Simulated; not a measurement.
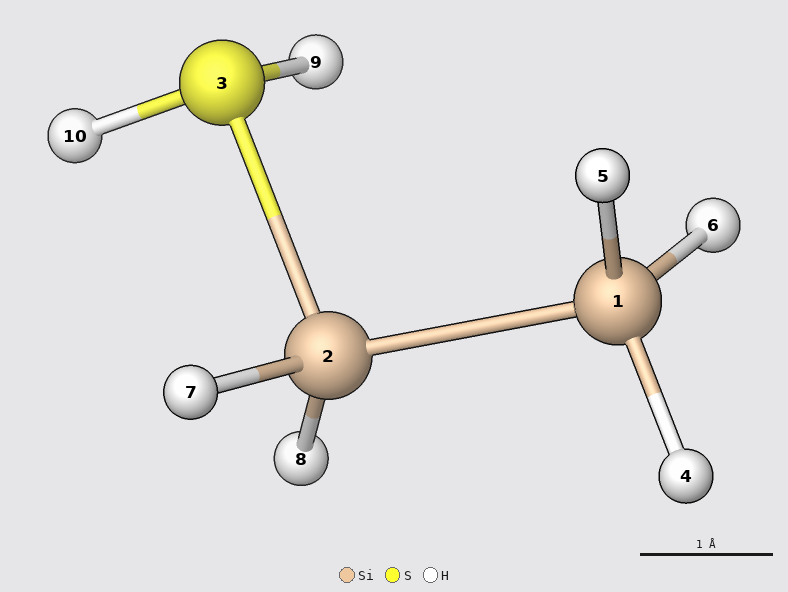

Charge +1, singlet. Computed geometry: PBE0-D4/def2-TZVP optimisation. No frequency run is at hand to confirm it as a minimum.

Q: Describe the coordination of atom 3.

A: S3 has 3 neighbours (Si2 at 2.31, H9 at 1.35, H10 at 1.35 Å); the arrangement is trigonal pyramidal.

Q: Describe the coordination of atom 2.

A: Si2 has 4 neighbours (Si1 at 2.35, S3 at 2.31, H7 at 1.48, H8 at 1.48 Å); the arrangement is tetrahedral.

Q: Describe the coordination of atom 1.

A: Si1 has 4 neighbours (Si2 at 2.35, H4 at 1.48, H5 at 1.48, H6 at 1.48 Å); the arrangement is tetrahedral.

Time and hardware: the PBE0-D4/def2-TZVP relaxation behind this (10 atoms in its input) needed 45 s on 2 threads of Arm Neoverse V1. The host was shared with other jobs. The program was a development build.
